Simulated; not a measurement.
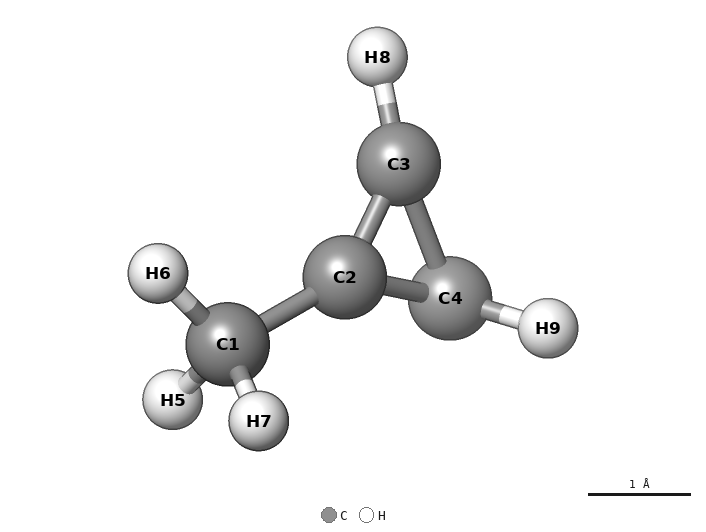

The view is orthographic, and the bar gives the scale. Charge −1, singlet. The computed structure is the end point of a PBE0-D4/def2-TZVPD optimisation. No frequency run is at hand to confirm it as a minimum.

Write Cartesian coordinates in Å in the frame of the picture: x to the right, y up, z towards the viewer, origin at the mean of the atomic positions.

```xyz
9
C4H5
C   -0.97  -0.59   0.58
C    0.18   0.07  -0.04
C    0.72   1.19  -0.42
C    1.22  -0.13  -1.12
H   -1.52  -1.13  -0.21
H   -1.66   0.11   1.07
H   -0.67  -1.34   1.32
H    0.51   2.25  -0.55
H    2.19  -0.43  -0.65
```

A run of the PBE0-D4/def2-TZVPD calculation behind this (9 atoms in its input) took 75 s of wall time on 2 threads of AMD EPYC 7R32. The host was shared, and the program was a development build.
